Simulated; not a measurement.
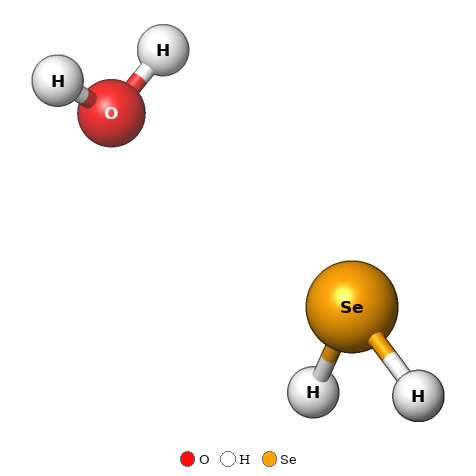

Figure made from data computed with an electronic-structure code.

Geometry: a pair of rigid molecules at a changed separation.

Count the atoms of each element.

H4OSe, 6 atoms: 4 hydrogen, 1 oxygen and 1 selenium. Judged by distances it falls into 2 fragments: H2O, H2Se.

Count the bonded pairs by element.

2 O–H, 2 Se–H.

Give a SMILES string for it.

O.[SeH2]

Run time: the PBE-D4/def2-TZVPPD run behind this (6 atoms in its input) took 1.6 s of wall time on 2 threads of Arm Neoverse V1. The host was shared, and the program was a development build.
